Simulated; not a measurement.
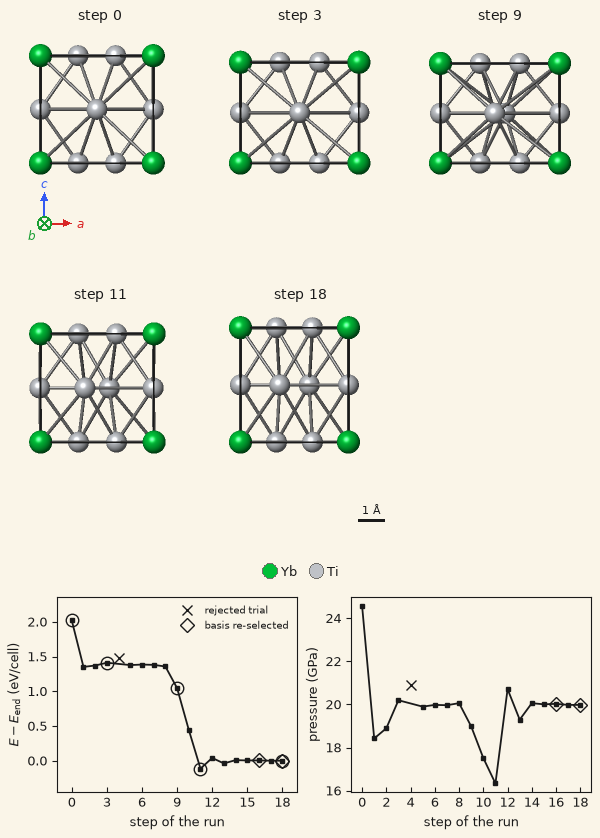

Frames of a relaxation of a crystal of YbTi$_{5}$ (a generated structure, set up in P6/mmm), marked on the history of the run. The picture is a ball-and-stick view of the cell of the calculation, seen along the b axis.

The start is a swapped structure.

All numbers below come from DFT, PAW plane waves, PBE.

The input:
```yaml
crystal:
  lattice:
    - [5.17744134, 0.0, 0.0]
    - [-2.58872067, 4.48379877, 0.0]
    - [0.0, 0.0, 4.26840932]
  atoms:
    - { symbol: Yb, position: [0.0, 0.0, 0.0], spin: 1.0 }
    - { symbol: Ti, position: [0.5, 0.0, 0.5], spin: 1.0 }
    - { symbol: Ti, position: [0.5, 0.5, 0.5], spin: 1.0 }
    - { symbol: Ti, position: [0.0, 0.5, 0.5], spin: 1.0 }
    - { symbol: Ti, position: [0.3333, 0.6667, 0.0], spin: 1.0 }
    - { symbol: Ti, position: [0.6666, 0.3333, 0.0], spin: 1.0 }
kpoints:
  mp_grid: { grid: [5, 5, 6], shift: [0, 0, 0] }
magnetization:
  spin_polarized: true
scf:
  occupations: { method: cold, width: 0.0872 }
  lower_state_search: "off"
hamiltonian:
  pseudopotentials: { kind: paw }
  xc: pbe
basis:
  ecutwfc: 420
  fft_grid_basis: typed
relax:
  max_steps: 40
  cell: { p_target: 20.0 }
output:
  forces: true
  stress: true
  eigenvalues: true
  bader: true
  populations: true
  elf: true
  write_potential: true
  volumetric_format: npy
  dos:
    e_range: [-12, 8]
    de: 0.05
    projected: { site_lists: { Ti: [Ti], Yb: [Yb] } }
  write_density: true
checkpoint:
  read: saved_state
```

Launched with:
```bash
dft run input.yaml --threads 2 --pin off --max-ram 4096MiB --backend cpu --events-out ev --progress --plain --runs-dir out
```

Q: What happens along the run?

A: The energy falls by 2.019 eV per cell of the calculation in 15 accepted moves (18 points after the start). With the target pressure of 20 GPa, the enthalpy E + pV changes by −2.326 eV per cell of the calculation. The largest force component goes from 0.0011 to 0.0018 eV/Å. Pressure: 24.58 GPa at the start and 19.98 GPa at the end. The line search rejected the trial step at point 4 of the run. At 2 points the geometry stayed and the basis and grid were re-selected for the new cell (energy shift of 0.2 meV per cell of the calculation at most each time). The largest moves relative to the cell, 0.68 Å, are those of Ti2, Ti3 and Ti4. Ti2 goes along −a. Yb stays in place. The drawn cell changes as follows: a = b 5.177 → 4.955 Å (−4.3 %), c 4.268 → 4.545 Å (+6.5 %); the volume changes by −2.5 %. Among the contacts that change: Ti2–Ti3 4.484 → 3.121 Å, Yb1–Ti2 3.355 → 3.887 Å, Yb1–Ti2 (another image) 3.355 → 2.900 Å, Ti2–Ti5 2.605 → 2.769 Å. The space group (tolerance 0.01 Å) goes from P6/mmm (No. 191) to P-62m (No. 189). The program noted that the starting moments weren't kept. From step 0 to 3: volume +3.4 %, energy −0.609 eV per cell of the calculation. From step 3 to 9: Ti atoms move most (0.24 Å), energy −0.365 eV per cell of the calculation. From step 9 to 11: Ti atoms move most (0.35 Å), volume −1.4 %, energy −1.160 eV per cell of the calculation. From step 11 to 18: Ti2 moves most (0.14 Å), volume −4.2 %, energy +0.114 eV per cell of the calculation.

| step | E − E(0), meV/atom | largest force component, eV/Å | pressure, GPa | volume, Å³/atom | note |
| --- | --- | --- | --- | --- | --- |
| 0 | 0.00 | 0.0011 | 24.58 | 16.515 |  |
| 1 | -111.46 | 0.0005 | 18.42 | 17.300 |  |
| 2 | -108.12 | 0.0003 | 18.89 | 17.242 |  |
| 3 | -101.44 | 0.0006 | 20.19 | 17.075 |  |
| 4 | -89.93 | 0.0018 | 20.89 | 16.999 | rejected |
| 5 | -107.07 | 0.0013 | 19.90 | 17.102 |  |
| 6 | -105.83 | 0.0030 | 19.98 | 17.092 |  |
| 7 | -106.54 | 0.1129 | 19.96 | 17.092 |  |
| 8 | -110.48 | 0.3633 | 20.06 | 17.073 |  |
| 9 | -162.23 | 0.7902 | 18.98 | 17.060 |  |
| 10 | -262.44 | 0.8450 | 17.51 | 16.985 |  |
| 11 | -355.52 | 0.6481 | 16.33 | 16.819 |  |
| 12 | -329.82 | 0.1480 | 20.71 | 16.069 |  |
| 13 | -343.06 | 0.0834 | 19.29 | 16.163 |  |
| 14 | -335.14 | 0.0111 | 20.06 | 16.096 |  |
| 15 | -335.90 | 0.0069 | 20.00 | 16.100 |  |
| 16 | -335.87 | 0.0069 | 20.03 | 16.100 | same geometry, new basis |
| 17 | -336.54 | 0.0018 | 19.98 | 16.106 |  |
| 18 | -336.54 | 0.0018 | 19.98 | 16.106 | same geometry, new basis |

Limits of the set-up: 4f states are treated without a Hubbard U.

Run time: the run behind this (6 atoms in its input) took 13 min (wall time) on 2 threads of Intel Xeon Platinum 8488C (Sapphire Rapids), with a peak memory of 0.75 GiB. The host was shared, so the time is rough. The program was a development build.
